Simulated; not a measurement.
# Sr on the Mg(0001) surface

Sr atoms on one face of a Mg(0001) slab of four planes, one for every four atoms of the outermost plane. The atoms were relaxed with RPBE. Deeper planes are drawn paler.

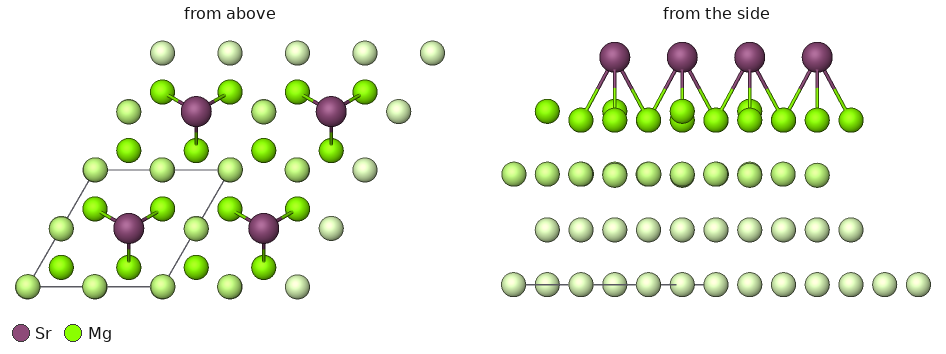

Each Sr sits in a hollow between three atoms, 2.89 Å above the outermost plane of Mg, with Sr–Mg distances of 3.52 Å. An atom of the second plane lies straight below, which makes it the hcp hollow. Whether another site would be lower in energy isn't told by this run.

The run (relaxation of atoms and DOS, RPBE, SrMg16, 17 atoms, k-mesh 6×6×1, cutoff 420 eV) took 100 s on 4 threads of Arm Neoverse V2, shared host.
